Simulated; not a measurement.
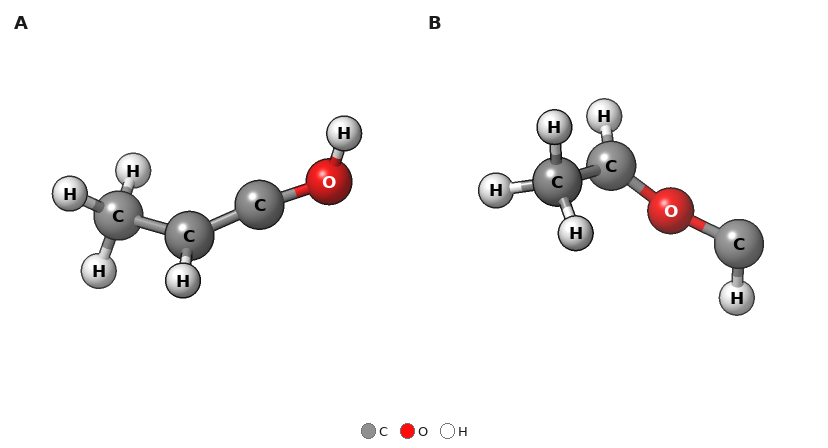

2 stationary structures of one formula. Charge +1, singlet. Geometries: PBE0-D4/def2-TZVP. Electronic energies: RHF-CCSD(T) (frozen core)/def2-TZVPP, without zero-point energy. No frequency run is at hand to confirm each as a minimum. Each is one conformer, not always the lowest.

**Rank them by energy, lowest first.**

A is lowest; B lies 59.9 kcal/mol above it.

Timing: of two timed runs behind this (CCSD(T)/def2-TZVPP), the shorter took 59 s of wall time and the longer 66 s, on 2 threads of Arm Neoverse V1 or Arm Neoverse V2. Shared hosts; development build.
